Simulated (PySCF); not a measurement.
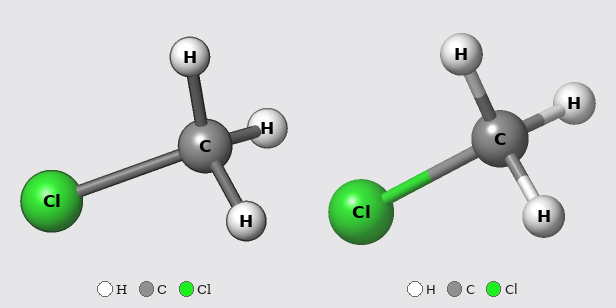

The same structure drawn twice, from different directions.

Computed geometry: GFN2-xTB optimisation. No frequency run is at hand to confirm it as a minimum.

Description:

It has 5 atoms: 1 carbon, 3 hydrogen and 1 chlorine (CH₃Cl). The point group is C3v. Coordination: 1 C tetrahedral.

The parts below concern this one geometry. Atoms keep their numbers from picture to picture.

### Electronic properties

No frequency run is at hand to confirm it as a minimum. Method: B3LYP/pcJ-1, gas phase (PySCF 2.14.0).

What is the dipole moment?

2.03 D.

### Quadrupole coupling

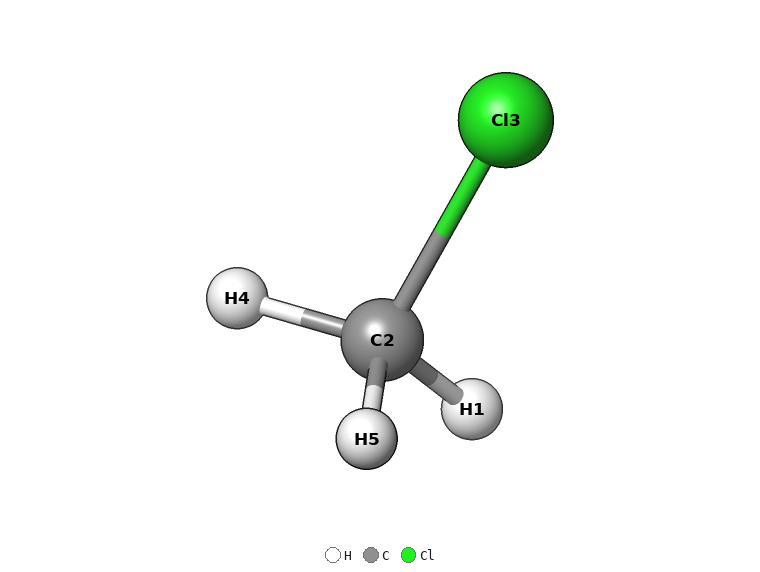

No frequency run is at hand to confirm it as a minimum. Electric field gradients from the ground-state density, B3LYP/pcJ-1 (PySCF 2.14.0), non-relativistic apart from any core potentials.

Give the largest field-gradient component, the quadrupole coupling constant and the asymmetry for 35Cl at Cl3 (Q = −81.7 mb).

```json
{"atom": "Cl3", "V_zz (a.u.)": "4.066", "e²qQ/h (MHz)": "−78.1", "η": "0.00"}
```

### Spin–spin coupling

No frequency run is at hand to confirm it as a minimum. Method: B3LYP/pcJ-1 indirect spin-spin coupling, non-relativistic, gas phase (PySCF 2.14.0). Isotopes: 13C, 1H.

Give the spin–spin coupling constants of these pairs, with the number of bonds between them: H1/C2, C2/H4, C2/H5, H1/H5, H4/H5.

```
  pair  bonds apart  J (Hz)
H1, C2            1   155.6
C2, H4            1   155.6
C2, H5            1   155.6
H1, H5            2   −10.8
H4, H5            2   −10.8
```

The B3LYP/pcJ-1 indirect spin-spin coupling run behind this (5 atoms in its input) took 2.9 s of wall time on one thread (processor not recorded).
